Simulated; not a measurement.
**Geometry relaxation, with input and output: C₂H₇GaN**

- system: C₂H₇GaN, multiplicity 2
- method: r2SCAN/def2-SVP, UKS

Figures and captions count atoms from 1; the log counts them from 0 in places.

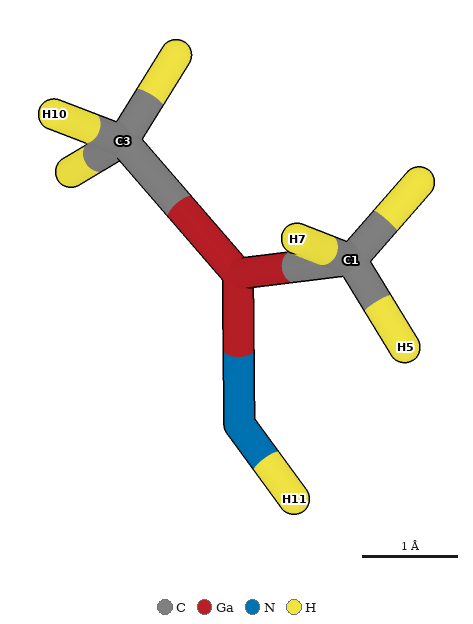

Figure 1. The input geometry (stick view, seen at a tilt; atoms are numbered from 1 in the order of the input). Sticks mark near contacts. Bond lengths as drawn: C–Ga 1.97 Å, C–H 1.09 Å, Ga–N 1.82 Å and H–N 1.01 Å.

Key numbers:

| quantity | value |
| --- | --- |
| outcome | converged |
| total energy | −2059.538755 hartree |
| basis functions | 109 |
| largest force | 0.006 eV/Å |
| ⟨S²⟩ | 0.757 |
| SCF solution under orbital rotations | stable |
| dipole moment | 1.59 D |
| hardware | 1 thread of Arm Neoverse V2, 112 GiB of memory available, shared host |
| wall time | 5.9 min |
| peak memory | 0.31 GiB |

Input file:
```yaml
crystal:
  periodic: [false, false, false]
  atoms:
    - {symbol: C, position_ang: [-0.496600, 1.795100, -0.383100]}
    - {symbol: Ga, position_ang: [-0.078800, -0.097900, -0.052000]}
    - {symbol: C, position_ang: [1.442300, -0.783000, 0.989400]}
    - {symbol: "N", position_ang: [-1.206800, -1.333200, -0.779100]}
    - {symbol: H, position_ang: [-1.389900, 1.910300, -0.999000]}
    - {symbol: H, position_ang: [-0.659300, 2.323300, 0.559900]}
    - {symbol: H, position_ang: [0.336100, 2.290100, -0.889200]}
    - {symbol: H, position_ang: [1.414300, -0.397200, 2.011600]}
    - {symbol: H, position_ang: [1.443400, -1.873300, 1.034100]}
    - {symbol: H, position_ang: [2.387700, -0.456700, 0.548400]}
    - {symbol: H, position_ang: [-2.017200, -1.104900, -1.329400]}
basis:
  gaussian:
    orbitals: def2-SVP
magnetization:
  spin_polarized: true
  initial_magnetization: 1
hamiltonian:
  xc: {name: r2SCAN}
relax: {}
```

Launch command:
```bash
dft run input.yaml --threads 1 --pin off --max-ram 3480MiB --events-out events.jsonl --progress --plain --runs-dir runs
```

The program's output:
```
The last accepted step is kept in runs//last_step.txt (removed where the run ends without a failure and the disk answers)
Functional definition: r2SCAN
  name "r2SCAN"
  parameter k0 = 0.174
  parameter k1 = 0.065
  parameter a1 = 4.9479
  exchange = r2scan_x(k0 = k0, k1 = k1, a1 = a1)
  correlation = r2scan_c
1249 factors; their error is unknown
mean field evaluation 1: about -56028.0157 eV, gradient 5.7e1 eV
mean field evaluation 2: about -56009.8638 eV, gradient 8.0e1 eV
mean field evaluation 4: about -56042.4129 eV, gradient 5.5e0 eV
mean field evaluation 8: about -56042.5648 eV, gradient 1.9e-1 eV
mean field evaluation 16: about -56042.5133 eV, gradient 7.1e-3 eV
mean field evaluation 32: about -56042.5200 eV, gradient 3.7e-5 eV
mean field evaluation 64: about -56042.5179 eV, gradient 8.4e-5 eV
mean field -56042.51998114 eV, -2059.5246223225 hartree, gradient 3.5e-8 eV, S^2 0.755306; 3 other end points of the search recorded, 0 dependent functions left out
the calculation of the forces begins
reference -56042.51999443 eV, -2059.5246228110 hartree; 29, 28 occupied and 80, 81 virtual orbitals, 1249 factors
relax step   1: F+E_penalty+E_count = -56042.51998114 eV  Δ(F+E_penalty+E_count) = +0.000e0 eV  max|allowed force component| = 1.063e0 eV/Å  Δτ_max = 0.0000 Å  (292 SCF iters, accepted)
these checks for a lower state are left out or cut short: starts, cluster_reference, orbital_swaps, neighbouring_geometries, increment
1249 factors; their error is unknown
mean field -56042.70451114 eV, -2059.5314036748 hartree, gradient 2.6e-5 eV, S^2 0.756383; 1 other end points of the search recorded, 0 dependent functions left out
[... from here on the field's lines of each further geometry are left out, up to the last ...]
relax step   2: F+E_penalty+E_count = -56042.70451114 eV  Δ(F+E_penalty+E_count) = -1.845e-1 eV  max|allowed force component| = 1.624e0 eV/Å  Δτ_max = 0.1951 Å  (65 SCF iters, accepted)
relax step   3: F+E_penalty+E_count = -56042.75117786 eV  Δ(F+E_penalty+E_count) = -4.667e-2 eV  max|allowed force component| = 2.336e0 eV/Å  Δτ_max = 0.1949 Å  (44 SCF iters, accepted)
relax step   4: F+E_penalty+E_count = -56042.87879044 eV  Δ(F+E_penalty+E_count) = -1.276e-1 eV  max|allowed force component| = 2.482e-1 eV/Å  Δτ_max = 0.2000 Å  (46 SCF iters, accepted)
relax step   5: F+E_penalty+E_count = -56042.86649993 eV  Δ(F+E_penalty+E_count) = +1.229e-2 eV  max|allowed force component| = 4.823e-1 eV/Å  Δτ_max = 0.2000 Å  (46 SCF iters, rejected (line search))
relax step   6: F+E_penalty+E_count = -56042.89264150 eV  Δ(F+E_penalty+E_count) = -1.385e-2 eV  max|allowed force component| = 1.415e-1 eV/Å  Δτ_max = 0.1000 Å  (39 SCF iters, accepted)
relax step   7: F+E_penalty+E_count = -56042.89984894 eV  Δ(F+E_penalty+E_count) = -7.207e-3 eV  max|allowed force component| = 1.404e-1 eV/Å  Δτ_max = 0.1000 Å  (41 SCF iters, accepted)
relax step   8: F+E_penalty+E_count = -56042.89904685 eV  Δ(F+E_penalty+E_count) = +8.021e-4 eV  max|allowed force component| = 1.867e-1 eV/Å  Δτ_max = 0.1127 Å  (45 SCF iters, rejected (line search))
relax step   9: F+E_penalty+E_count = -56042.90319480 eV  Δ(F+E_penalty+E_count) = -3.346e-3 eV  max|allowed force component| = 4.240e-2 eV/Å  Δτ_max = 0.0564 Å  (41 SCF iters, accepted)
relax step  10: F+E_penalty+E_count = -56042.90433577 eV  Δ(F+E_penalty+E_count) = -1.141e-3 eV  max|allowed force component| = 2.358e-2 eV/Å  Δτ_max = 0.0543 Å  (42 SCF iters, accepted)
relax step  11: F+E_penalty+E_count = -56042.90438071 eV  Δ(F+E_penalty+E_count) = -4.493e-5 eV  max|allowed force component| = 8.101e-2 eV/Å  Δτ_max = 0.0254 Å  (42 SCF iters, accepted)
relax step  12: F+E_penalty+E_count = -56042.90451877 eV  Δ(F+E_penalty+E_count) = -1.381e-4 eV  max|allowed force component| = 1.771e-2 eV/Å  Δτ_max = 0.0204 Å  (42 SCF iters, accepted)
the calculation of the forces begins
reference -56042.90455637 eV, -2059.5387552014 hartree; 29, 28 occupied and 80, 81 virtual orbitals, 1249 factors
relax step  13: F+E_penalty+E_count = -56042.90454308 eV  Δ(F+E_penalty+E_count) = -2.431e-5 eV  max|allowed force component| = 3.616e-3 eV/Å  Δτ_max = 0.0022 Å  (36 SCF iters, accepted)
1249 factors; their error is unknown
mean field evaluation 192: about -56042.9045 eV, gradient 1.0e-3 eV
```

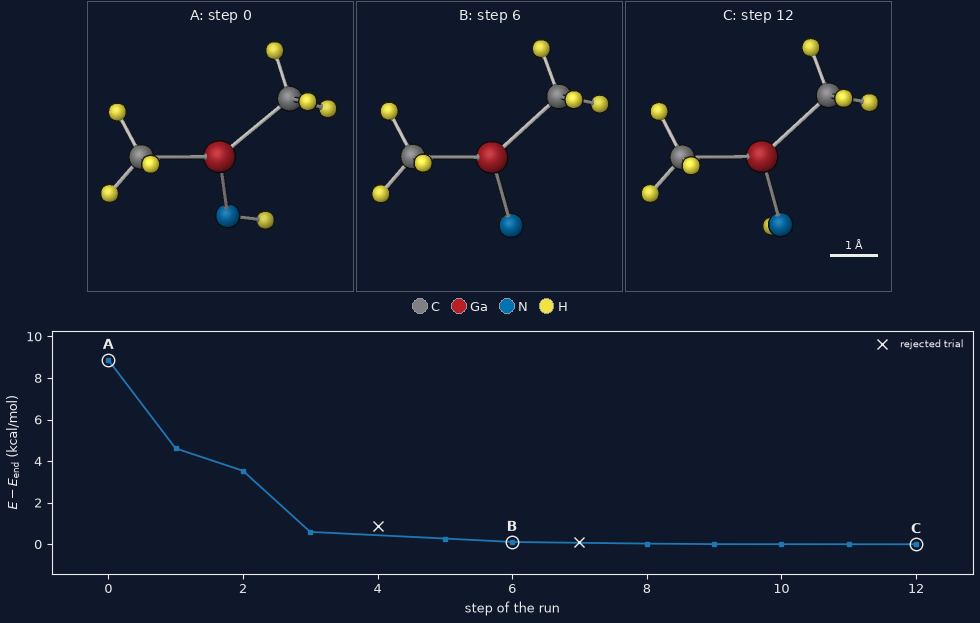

Figure 2. Frames of the relaxation (ball-and-stick view, seen at a tilt) above the curves, on which the letters mark them (the first geometry is step 0 here and step 1 in the log).

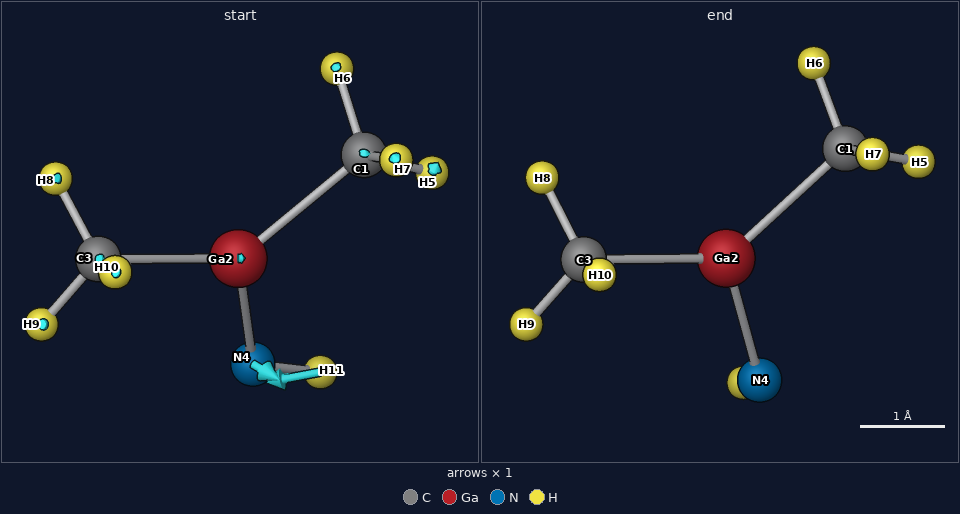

Figure 3. Before (left) and after (right) the relaxation, at one scale (ball-and-stick view, seen at a tilt). The teal arrows give the displacements, at true length. The atom that moves furthest after the best rigid fit is H11 (0.72 Å). By element the largest moves are H 0.72 Å, N 0.43 Å, C 0.10 Å, Ga 0.10 Å. Among the contacts that change: Ga2–N4 1.824 → 1.848 Å, N4–H11 1.006 → 1.027 Å, C1–H5 1.091 → 1.100 Å. Among the angles that change: C1–Ga2–C3 126.1° → 123.3°. Over 12 geometry steps the energy falls by 8.87 kcal/mol. The largest force component goes from 1.1 to 0.0036 eV/Å. The line search rejected the trial steps at points 4, 7 (counted from 0) and went back. (Atoms are counted from 1 in the order of the input.)

```
mean field -56042.90454308 eV, -2059.5387547130 hartree, gradient 1.3e-5 eV, S^2 0.757409; 3 other end points of the search recorded, 0 dependent functions left out
the calculation of the forces begins
reference -56042.90455637 eV, -2059.5387552014 hartree; 29, 28 occupied and 80, 81 virtual orbitals, 1249 factors
Total energy: -56042.90455637 eV, -2059.5387552014 hartree
Atom 0 at    -0.444210     1.879755    -0.368891 Å, force     0.000412    -0.001271    -0.001657 eV/Å
Atom 1 at    -0.136789    -0.047011    -0.114123 Å, force    -0.003553    -0.002814    -0.000975 eV/Å
Atom 2 at     1.343476    -0.772932     0.959962 Å, force     0.000777    -0.000774    -0.001860 eV/Å
Atom 3 at    -1.093002    -1.222372    -1.171872 Å, force     0.003616     0.003559     0.002966 eV/Å
Atom 4 at    -1.319544     2.085482    -1.001641 Å, force     0.000006     0.000216     0.000350 eV/Å
Atom 5 at    -0.586782     2.375059     0.605355 Å, force     0.000128    -0.000853     0.000312 eV/Å
Atom 6 at     0.441195     2.338496    -0.839636 Å, force    -0.000627     0.000381     0.000098 eV/Å
Atom 7 at     1.319356    -0.355199     1.979447 Å, force    -0.001228     0.000467    -0.000583 eV/Å
Atom 8 at     1.317255    -1.870217     1.025054 Å, force    -0.000069     0.000352     0.000332 eV/Å
Atom 9 at     2.305480    -0.475729     0.509890 Å, force    -0.000400    -0.000482     0.000385 eV/Å
Atom 10 at    -1.971235    -1.662732    -0.871944 Å, force     0.000938     0.001220     0.000631 eV/Å
Dipole moment:    -0.067265     0.108343     0.305683 e Å
```

Trajectory as extended XYZ (Å, eV, eV/Å), 9 of the 13 frames kept, from step=1 to step=13:
```
11
Properties=species:S:1:pos:R:3:forces:R:3 step=1 energy=-56042.51998
C    -0.4966    1.7951   -0.3831    0.2746  -0.1864  -0.3413
Ga   -0.0788   -0.0979   -0.0520    0.2389   0.3547   0.8835
C     1.4423   -0.7830    0.9894   -0.3533   0.1170  -0.1967
N    -1.2068   -1.3332   -0.7791    0.7368  -0.6856  -0.5182
H    -1.3899    1.9103   -0.9990   -0.2587   0.0327  -0.1702
H    -0.6593    2.3233    0.5599   -0.0272   0.0374   0.3534
H     0.3361    2.2901   -0.8892    0.2172   0.2367  -0.1384
H     1.4143   -0.3972    2.0116    0.0108   0.1397   0.3017
H     1.4434   -1.8733    1.0341   -0.0428  -0.2995  -0.0213
H     2.3877   -0.4567    0.5484    0.2665   0.1153  -0.1264
H    -2.0172   -1.1049   -1.3294   -1.0629   0.1380  -0.0262
11
Properties=species:S:1:pos:R:3:forces:R:3 step=3 energy=-56042.75118
C    -0.4755    1.8073   -0.4010   -0.0623   0.0070   0.1316
Ga   -0.0938   -0.0920   -0.0359    0.0558  -0.0792  -0.2175
C     1.4179   -0.7797    1.0097   -0.0686  -0.0124   0.0964
N    -1.0555   -1.2910   -1.0991   -2.3263   0.3443   0.0981
H    -1.3702    1.9307   -1.0286    0.0214   0.0102  -0.0249
H    -0.6582    2.3131    0.5625    0.0083   0.0501  -0.0206
H     0.3714    2.3186   -0.8842    0.0351  -0.0257  -0.0094
H     1.4083   -0.4078    2.0469   -0.0108   0.0013  -0.0066
H     1.4214   -1.8791    1.0302    0.0110  -0.0060   0.0082
H     2.3623   -0.4379    0.5553    0.0006   0.0123  -0.0318
H    -2.1530   -1.2095   -1.0441    2.3358  -0.3020  -0.0235
11
Properties=species:S:1:pos:R:3:forces:R:3 step=4 energy=-56042.87879
C    -0.4626    1.8385   -0.3837    0.0847  -0.0955  -0.1108
Ga   -0.0988   -0.0789   -0.0889   -0.1482  -0.1400   0.0017
C     1.3884   -0.7770    0.9956    0.0101   0.0265  -0.1840
N    -1.0871   -1.2764   -1.1254    0.1112   0.2482   0.0632
H    -1.3348    1.9881   -1.0360   -0.0184   0.0370   0.0150
H    -0.6422    2.3396    0.5798   -0.0134   0.0191   0.0340
H     0.4088    2.3250   -0.8531   -0.0112   0.0083   0.0236
H     1.3654   -0.3992    2.0286   -0.0399   0.0154   0.0283
H     1.4013   -1.8758    1.0099   -0.0062  -0.0166   0.0390
H     2.3342   -0.4295    0.5439   -0.0014  -0.0164   0.0378
H    -2.0972   -1.3817   -0.9590    0.0328  -0.0860   0.0522
11
Properties=species:S:1:pos:R:3:forces:R:3 step=5 energy=-56042.86650 accepted=F
C    -0.4465    1.8477   -0.3806   -0.2163   0.1616   0.2967
Ga   -0.1823   -0.0665   -0.0243    0.4369   0.1052  -0.4823
C     1.3548   -0.7729    0.9649   -0.0539  -0.0483   0.3665
N    -1.0730   -1.2071   -1.1690   -0.4184  -0.1670   0.1530
H    -1.3156    2.0446   -1.0260    0.0273  -0.0288  -0.0047
H    -0.6069    2.3685    0.5800    0.0088   0.0700  -0.0692
H     0.4454    2.2971   -0.8453    0.0538  -0.0850  -0.0096
H     1.3385   -0.3944    2.0015    0.0568  -0.0412  -0.0119
H     1.3749   -1.8723    0.9982   -0.0134   0.0186  -0.0193
H     2.2955   -0.4207    0.5121   -0.0284   0.0428  -0.0781
H    -2.0096   -1.5514   -0.8998    0.1470  -0.0279  -0.1412
11
Properties=species:S:1:pos:R:3:forces:R:3 step=7 energy=-56042.89985
C    -0.4425    1.8515   -0.3715    0.0121  -0.0175  -0.0076
Ga   -0.1399   -0.0779   -0.1079    0.0862   0.0716   0.0308
C     1.3552   -0.7646    0.9715    0.0139   0.0153  -0.0355
N    -1.0968   -1.2474   -1.1720   -0.1404  -0.0161   0.0301
H    -1.3161    2.0528   -1.0079   -0.0044   0.0298   0.0109
H    -0.5849    2.3472    0.6031   -0.0158  -0.0027  -0.0183
H     0.4448    2.3091   -0.8412   -0.0171  -0.0186   0.0050
H     1.3176   -0.3656    1.9982   -0.0243  -0.0122  -0.0087
H     1.3768   -1.8625    1.0130    0.0044  -0.0156   0.0212
H     2.3034   -0.4153    0.5266   -0.0200  -0.0189   0.0075
H    -2.0424   -1.5547   -0.9004    0.1053  -0.0151  -0.0355
11
Properties=species:S:1:pos:R:3:forces:R:3 step=9 energy=-56042.90319
C    -0.4451    1.8654   -0.3750    0.0064  -0.0021  -0.0016
Ga   -0.1303   -0.0605   -0.1105    0.0062   0.0226   0.0061
C     1.3540   -0.7729    0.9660    0.0125   0.0039  -0.0136
N    -1.0969   -1.2297   -1.1679   -0.0424  -0.0023   0.0205
H    -1.3146    2.0629   -1.0188    0.0040   0.0006   0.0047
H    -0.6041    2.3608    0.5969    0.0035  -0.0005  -0.0065
H     0.4424    2.3299   -0.8364   -0.0056  -0.0011   0.0068
H     1.3156   -0.3774    1.9940   -0.0078   0.0039  -0.0101
H     1.3568   -1.8714    1.0086   -0.0079  -0.0050   0.0004
H     2.3100   -0.4415    0.5264   -0.0001  -0.0042   0.0115
H    -2.0125   -1.5929   -0.8716    0.0312  -0.0158  -0.0182
11
Properties=species:S:1:pos:R:3:forces:R:3 step=10 energy=-56042.90434
C    -0.4422    1.8747   -0.3728   -0.0135  -0.0049   0.0064
Ga   -0.1336   -0.0520   -0.1141    0.0080   0.0125  -0.0177
C     1.3496   -0.7734    0.9582   -0.0236  -0.0101   0.0126
N    -1.1015   -1.2223   -1.1685    0.0201   0.0141   0.0118
H    -1.3107    2.0745   -1.0168    0.0046   0.0069  -0.0001
H    -0.6022    2.3681    0.5998   -0.0022  -0.0011   0.0032
H     0.4464    2.3406   -0.8296    0.0060  -0.0032  -0.0073
H     1.3104   -0.3687    1.9825    0.0016   0.0002   0.0022
H     1.3352   -1.8716    1.0108    0.0057   0.0010  -0.0017
H     2.3113   -0.4579    0.5214    0.0117   0.0014  -0.0092
H    -1.9876   -1.6395   -0.8593   -0.0185  -0.0169  -0.0002
11
Properties=species:S:1:pos:R:3:forces:R:3 step=11 energy=-56042.90438
C    -0.4422    1.8799   -0.3719    0.0015  -0.0031   0.0002
Ga   -0.1340   -0.0469   -0.1176   -0.0111   0.0015   0.0061
C     1.3459   -0.7741    0.9560   -0.0060   0.0029   0.0052
N    -1.1010   -1.2210   -1.1672   -0.0770  -0.0444   0.0287
H    -1.3093    2.0845   -1.0163    0.0016   0.0001   0.0012
H    -0.6008    2.3717    0.6018    0.0003  -0.0028  -0.0015
H     0.4484    2.3432   -0.8279    0.0014   0.0038  -0.0022
H     1.3091   -0.3666    1.9795    0.0011  -0.0023  -0.0026
H     1.3270   -1.8721    1.0107    0.0005   0.0020  -0.0021
H     2.3090   -0.4642    0.5180    0.0067  -0.0007  -0.0029
H    -1.9770   -1.6619   -0.8538    0.0810   0.0430  -0.0301
11
Properties=species:S:1:pos:R:3:forces:R:3 step=13 energy=-56042.90454
C    -0.4442    1.8798   -0.3689    0.0004  -0.0013  -0.0017
Ga   -0.1368   -0.0470   -0.1141   -0.0036  -0.0028  -0.0010
C     1.3435   -0.7729    0.9600    0.0008  -0.0008  -0.0019
N    -1.0930   -1.2224   -1.1719    0.0036   0.0036   0.0030
H    -1.3195    2.0855   -1.0016    0.0000   0.0002   0.0003
H    -0.5868    2.3751    0.6054    0.0001  -0.0009   0.0003
H     0.4412    2.3385   -0.8396   -0.0006   0.0004   0.0001
H     1.3194   -0.3552    1.9794   -0.0012   0.0005  -0.0006
H     1.3173   -1.8702    1.0251   -0.0001   0.0004   0.0003
H     2.3055   -0.4757    0.5099   -0.0004  -0.0005   0.0004
H    -1.9712   -1.6627   -0.8719    0.0009   0.0012   0.0006
```

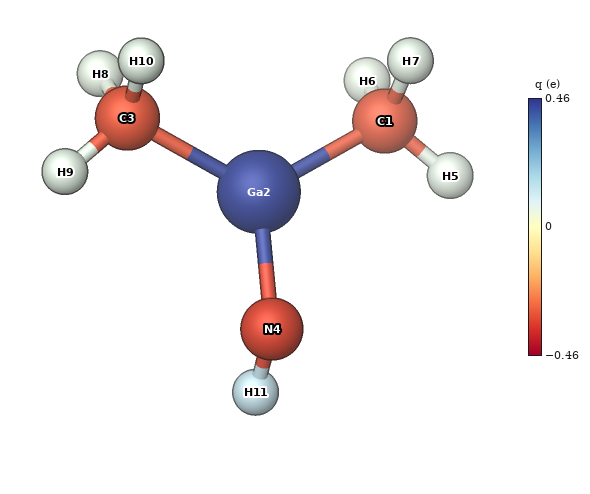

Figure 4. Mulliken charges, as the colour of each atom (ball-and-stick view, seen at a tilt; atoms are numbered from 1 in the order of the input). By element: C −0.31, Ga +0.44, N −0.34 and H +0.06 to +0.14 e.
